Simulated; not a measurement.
## Electronic structure of C₅H₁₁F₃Si (SMILES CC(C)(C)C[Si](F)(F)F) in real space

The calculation's input:

```
crystal:
  periodic: [false, false, false]
  atoms:
    - {symbol: C, position_ang: [0.149412, -1.054258, -1.230500]}
    - {symbol: C, position_ang: [0.392852, -0.358360, 0.106058]}
    - {symbol: C, position_ang: [1.868471, -0.495432, 0.476607]}
    - {symbol: C, position_ang: [-0.455326, -1.017374, 1.190578]}
    - {symbol: C, position_ang: [0.068290, 1.144021, 0.001846]}
    - {symbol: Si, position_ang: [-1.631463, 1.701351, -0.421630]}
    - {symbol: F, position_ang: [-2.133944, 1.195894, -1.832876]}
    - {symbol: F, position_ang: [-1.668485, 3.281278, -0.468777]}
    - {symbol: F, position_ang: [-2.725787, 1.255652, 0.628783]}
    - {symbol: H, position_ang: [0.731726, -0.588536, -2.030355]}
    - {symbol: H, position_ang: [-0.902719, -1.022773, -1.522495]}
    - {symbol: H, position_ang: [0.445892, -2.104483, -1.169518]}
    - {symbol: H, position_ang: [2.080687, -0.012206, 1.434290]}
    - {symbol: H, position_ang: [2.149225, -1.548544, 0.562009]}
    - {symbol: H, position_ang: [2.509191, -0.037159, -0.281782]}
    - {symbol: H, position_ang: [-1.520914, -0.986600, 0.951841]}
    - {symbol: H, position_ang: [-0.315611, -0.523803, 2.156282]}
    - {symbol: H, position_ang: [-0.171652, -2.066414, 1.307327]}
    - {symbol: H, position_ang: [0.311919, 1.637486, 0.951838]}
    - {symbol: H, position_ang: [0.726634, 1.609659, -0.743125]}
basis:
  gaussian: {orbitals: def2-TZVPP}
hamiltonian: {xc: pbe0, dispersion: d4}
output: {orbitals: {seedname: orbitals}}
```

Launched as:

```sh
dft run in.yaml --threads 4 --pin off --events-out ev --progress --plain --max-ram 41984MiB --backend cuda --devices 0, --max-vram 37GiB
```

Geometry: PBE0-D4/def2-TZVP.

Level of theory: RKS PBE0-D4/def2-TZVPP.

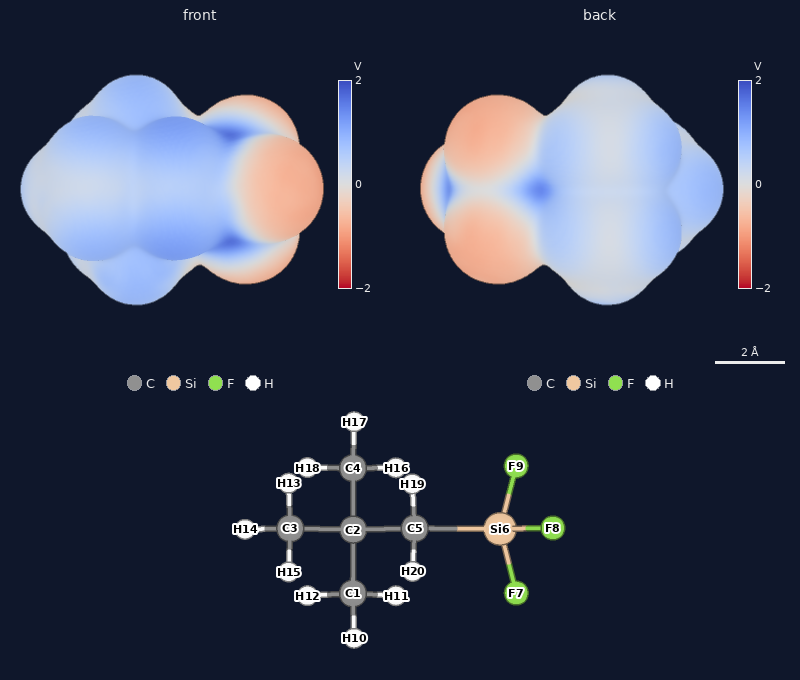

Figure 1. The electrostatic potential painted on the density surface at 0.002 e/bohr³, seen from the front and from behind; the colour scale runs from red (negative) to blue (positive). The bare structure is drawn below in the same view.

> Where is the surface potential most negative and most positive?

The most negative region (about −0.8 V, or −18 kcal/mol for a unit charge) lies over F7, F8 and F9, the most positive (about +1.4 V, or +32 kcal/mol for a unit charge) over Si6.

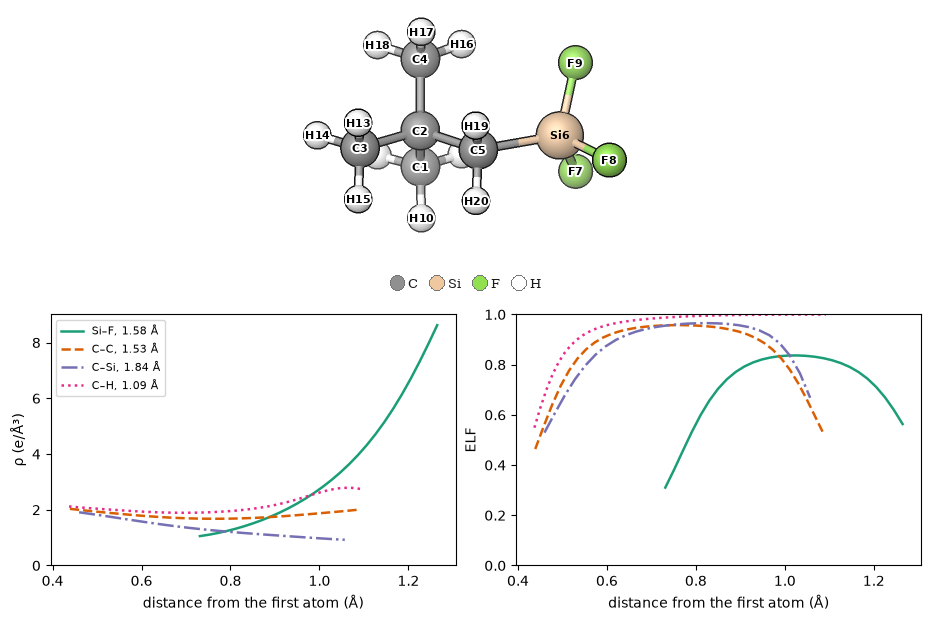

Figure 2. Electron density and electron localisation function along straight lines between neighbouring atoms. The curves leave out the atomic cores. The structure is drawn too.

> Compare the contacts.

Si–F (1.58 Å): ρ at the midpoint is about 1.2 e/Å³; the ELF peaks at about 0.85 in the valence shell of F, 0.6 Å from its nucleus, and is about 0.55 at the midpoint.
C–C (1.53 Å): ρ is about 1.7 e/Å³ halfway; the ELF peaks at about 0.95 between the atoms, as expected for localised, covalent bonding.
C–Si (1.84 Å): ρ at the midpoint is about 1.1 e/Å³; the ELF peaks at about 0.95 between the atoms, as expected for a covalent bond.
C–H (1.09 Å): ρ is about 2 e/Å³ halfway; the ELF climbs to about 1 towards the hydrogen, as it does in any bond to H; a covalent bond by its length.

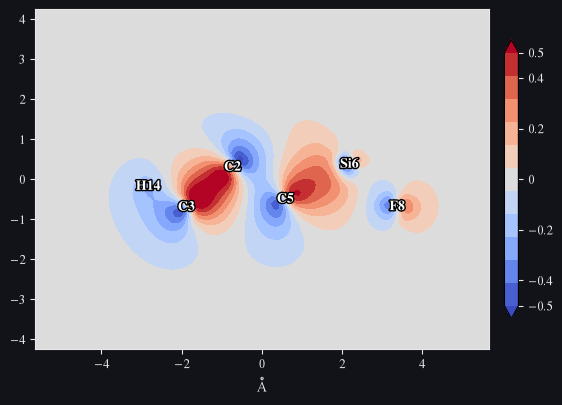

Figure 3. The HOMO on the plane of atoms C5, Si6 and F8 (values in Å⁻³ᐟ²; the overall sign is arbitrary).

> Describe this orbital and give its energy.

By Hirshfeld shares it lies mainly on C3 (about 20 %), C2 (about 15 %), C5 (about 15 %) and Si6 (about 10 %). Its energy is −9.12 eV.

The PBE0-D4/def2-TZVPP single point behind this (20 atoms in its input) needed 2.7 s of wall time on one NVIDIA H100 GPU, with 4 threads of AMD EPYC 7R13. The host and GPU were shared, and the program was a development build.
